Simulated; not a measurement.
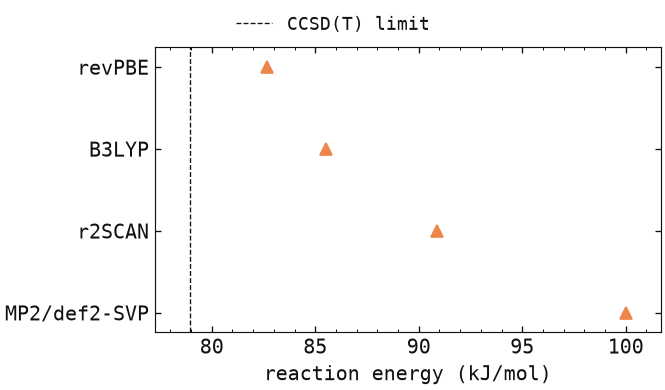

Electronic reaction energy of CH₅ClFGaSi (C[SiH2][Ga]([F])[Cl]) + H₂ ([H][H]) → CH₆ClGaSi (C[SiH2][GaH][Cl]) + HF (F) (SMILES in brackets) at several levels (functionals in def2-TZVPP unless a basis is named), isolated molecules at PBE0-D4 triple-zeta geometries, minima by their frequencies, no zero-point or thermal terms. The line is frozen-core CCSD(T) at the basis limit (MP2 extrapolated from triple and quadruple zeta, plus CCSD(T) less MP2 in a smaller set). The distance of MP2/def2-SVP to the limit includes basis error.

**What range do the values span, the line included?**

From 78.9 kJ/mol (CCSD(T) limit) to 100.0 kJ/mol (MP2/def2-SVP).

**What do zero-point energy and temperature add?**

Zero-point change 10.0 kJ/mol; at 298.15 K and 1 bar the CCSD(T) limit plus thermal terms gives an enthalpy of reaction of 86.4 and a free energy of 81.4 kJ/mol (harmonic PBE0-D4 modes, ideal gas).

Known limits of this run: no scalar relativity up to krypton; outer-core shells are correlated without core-valence functions, which makes the correlated values less sure; one conformer of each flexible molecule.
